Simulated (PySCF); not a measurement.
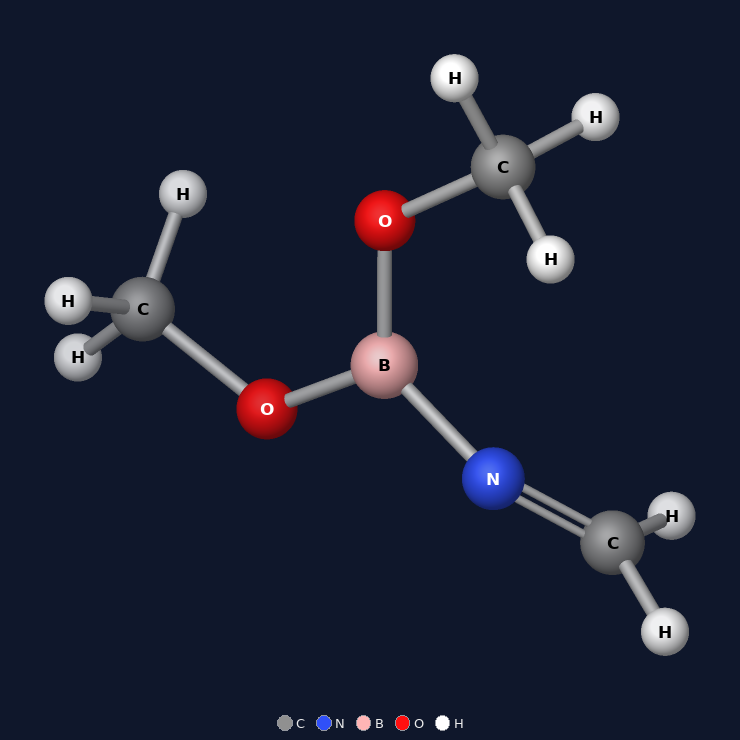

The computed structure is the end point of a GFN2-xTB optimisation. No frequency run is at hand to confirm it as a minimum. Properties computed with CAM-B3LYP/def2-SVPD, gas phase (PySCF 2.14.0). Excitations: vertical, linear response.

Predict the main results.

The species is C₃H₈BNO₂ (`C=NB(OC)OC`).
- dipole moment: 1.80 D
- HOMO energy (Kohn–Sham orbital): −8.40 eV
- LUMO energy (Kohn–Sham orbital): 0.47 eV
- HOMO–LUMO gap: 8.87 eV
- mean static polarisability: 66.7 bohr³
- lowest vertical singlet excitation: 4.18 eV
- its oscillator strength: 0.001
- brightest of the 8 lowest singlets: 7.81 eV
- its oscillator strength: 0.22

The geometry is semi-empirical. Around B such bond lengths and angles can be off by a tenth of an ångström or more and by several degrees, and values that hang on the shape move with them.

The TDDFT CAM-B3LYP/def2-SVPD run behind this (15 atoms in its input) took 66 s on one thread of AMD EPYC 7R43, with a peak memory of 0.94 GiB. The host was shared with other jobs.
